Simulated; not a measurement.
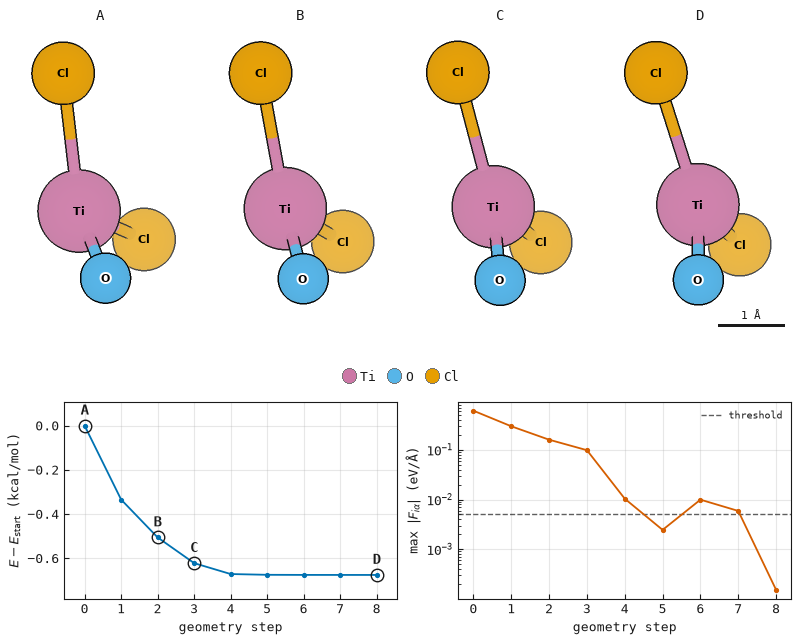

Frames of a relaxation of TiOCl$_{2}$, marked on the history of the run. The picture is a ball-and-stick view, seen from a free direction.

It is one of the separated products of a reaction.

All numbers below come from an electronic-structure code, RKS PBE0-D4/def2-TZVP. (force threshold 0.005 eV/Å; at most 200 steps)

What happens along the run?

Answer. Over 8 geometry steps the energy falls by 0.68 kcal/mol. Largest force component: 0.61 eV/Å at the start, 0.00015 eV/Å at the end. The forces were under the threshold at step 5 (counted from 0), but the run went on from there. The Ti atom moves most after the best rigid fit: 0.30 Å. Largest moves by element: Ti 0.30 Å, Cl 0.12 Å, O 0.11 Å. Near-neighbour distances that change, for instance: O–Ti 1.593 → 1.581 Å. Bond angles that change, for instance: Cl–Ti–Cl 120.6° → 128.5°, O–Ti–Cl 113.5° → 115.7°, O–Ti–Cl 113.5° → 115.7°. Cost: 18 s on 8 threads of Arm Neoverse V1, on a shared host. From step 0 to 2: the Ti atom moves most (0.10 Å), energy −0.51 kcal/mol. From step 2 to 3: the Ti atom moves most (0.13 Å), energy −0.12 kcal/mol. From step 3 to 8: the Ti atom moves most (0.08 Å), energy −0.05 kcal/mol.
